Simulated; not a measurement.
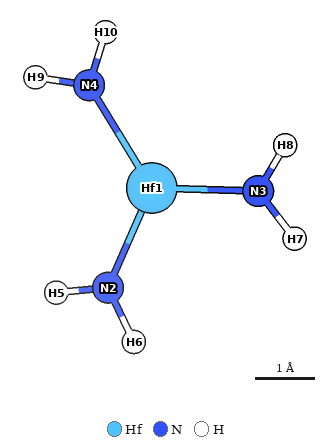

**Figure 1.** The input geometry (ball-and-stick view, seen at a tilt; atoms are numbered from 1 in the order of the input). Sticks mark near contacts.

# Single-point calculation of HfN3H6

The run: single-point calculation of HfN3H6, multiplicity 2. Method and program: PBE0/def2-SVP, UKS, dispersion D4, core potentials def2-SVP.

The geometry was optimised with wB97X-V/def2-SVP.

Input file
```yaml
basis:
  gaussian: {orbitals: def2-SVP}
crystal:
  periodic: [false, false, false]
  atoms:
    - {symbol: Hf, position_ang: [0.680271, -0.188448, 0.196735]}
    - {symbol: N, position_ang: [-0.168660, -1.908725, 0.905599]}
    - {symbol: "N", position_ang: [1.364383, -0.103614, -1.728725]}
    - {symbol: N, position_ang: [0.843756, 1.447264, 1.413395]}
    - {symbol: H, position_ang: [-0.551644, -2.056914, 1.839813]}
    - {symbol: H, position_ang: [-0.290929, -2.782505, 0.392843]}
    - {symbol: H, position_ang: [1.322101, -0.851128, -2.422137]}
    - {symbol: H, position_ang: [1.812808, 0.694458, -2.179699]}
    - {symbol: H, position_ang: [0.547760, 1.511376, 2.387906]}
    - {symbol: H, position_ang: [1.236283, 2.355126, 1.162260]}
magnetization: {spin_polarized: true, initial_magnetization: 1}
hamiltonian: {xc: {name: PBE0}, dispersion: d4}
```

Hardware: 8 threads of Arm Neoverse V1, 24 GiB of memory available, shared host.

Launch command:
```bash
dft run in.yaml --threads 8 --pin off --max-ram 17400MiB --events-out events.jsonl --progress --plain --runs-dir runs
```

Log
```
Functional definition: PBE0
  name "PBE0"
  parameter a = 0.25
  parameter kappa = 0.804
  parameter beta = 0.06672455060314922
  exchange = (1 - a)*pbe_x(kappa = kappa, mu = beta*pi^2/3) + a*exact_x
  correlation = pbe_c(beta = beta)
1211 factors; their error is unknown
mean field evaluation 1: about -5849.7577 eV, gradient 6.5e1 eV
mean field evaluation 2: about -5801.6288 eV, gradient 1.1e2 eV
mean field evaluation 4: about -5867.1729 eV, gradient 4.7e0 eV
mean field evaluation 8: about -5867.3021 eV, gradient 7.3e-2 eV
mean field evaluation 16: about -5867.3770 eV, gradient 3.6e-4 eV
mean field -5867.37703005 eV, -215.6221288035 hartree, gradient 2.0e-5 eV, S^2 0.754540; 0 other end points of the search recorded, 0 dependent functions left out
reference -5867.37708264 eV, -215.6221307360 hartree; 20, 19 occupied and 84, 85 virtual orbitals, 1211 factors
Total energy: -5867.53411775 eV, -215.6279016700 hartree
```

Key numbers

```json
{"quantity": "outcome", "value": "converged"}
{"quantity": "total energy", "value": "−215.627902 hartree"}
{"quantity": "SCF energy", "value": "−215.622131 hartree"}
{"quantity": "dispersion energy", "value": "−0.005771 hartree"}
{"quantity": "basis functions", "value": "104"}
{"quantity": "⟨S²⟩", "value": "0.755"}
{"quantity": "SCF solution under orbital rotations", "value": "stable"}
{"quantity": "wall time", "value": "1 s (CPU time 7.1 s)"}
{"quantity": "peak memory", "value": "0.25 GiB"}
```
